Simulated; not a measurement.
```xyz
8
charge -1, multiplicity 1
B    -0.9932    0.7704   -1.3934
B    -0.0734   -0.2620   -0.5642
C     0.6913   -1.0890    0.1581
H    -1.4301    0.5435   -2.5034
H    -1.3166    1.8583   -0.9614
H     0.4513    1.0915    1.8516
H     0.4477    1.6312    2.3843
H     1.3035   -1.7617    0.7259
```

Work out the structure from the coordinates.

It has 8 atoms: 1 carbon, 5 hydrogen and 2 boron (CH₅B₂⁻). Judged by distances it falls into 2 fragments: CH3B2, H2. This geometry has Cs symmetry. All atoms lie on one plane. Coordination: 1 B trigonal planar; 1 B linear; 1 C linear.

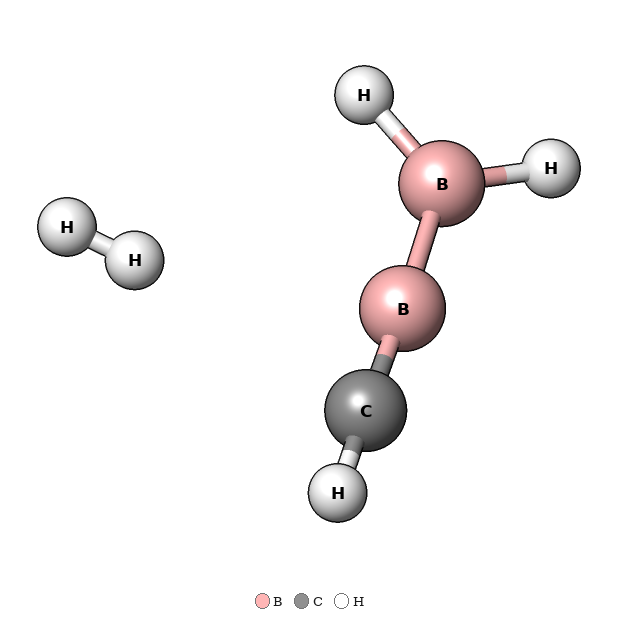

(Drawn from a calculation with the program.)

The wB97M-V/def2-TZVPPD run behind this (8 atoms in its input) took 10 s of wall time on 2 threads of Arm Neoverse V1. The host was shared, and the program was a development build.
